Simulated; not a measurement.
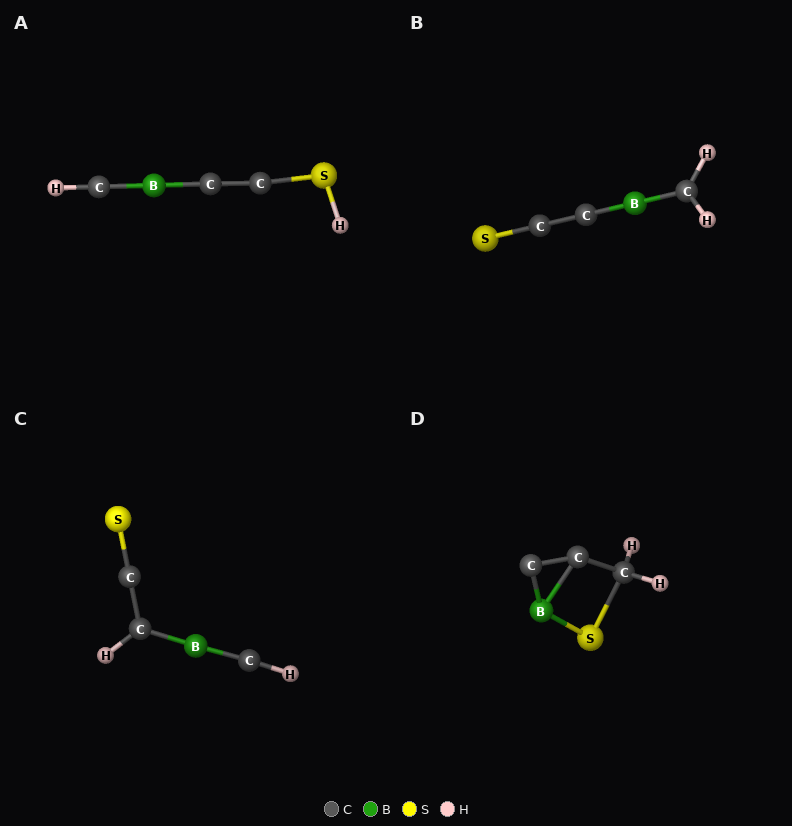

4 stationary structures of one formula. Charge +1, singlet. Geometries: PBE0-D4/def2-TZVP. Electronic energies: PBE0-D4/def2-TZVP, without zero-point energy. No frequency run is at hand to confirm each as a minimum. Each is one conformer, not always the lowest.

> Which structure is the most stable?

B is lowest; D lies 19.0 kJ/mol above it (Cs), C lies 115.3 kJ/mol above it (Cs), A lies 198.1 kJ/mol above it.

Run times: 4 timed runs behind this (PBE0-D4/def2-TZVP; inputs of 7 atoms) took 25 to 35 s of wall time each, on 2 threads of Arm Neoverse V2. The hosts were shared, so the times are rough. The program was a development build.
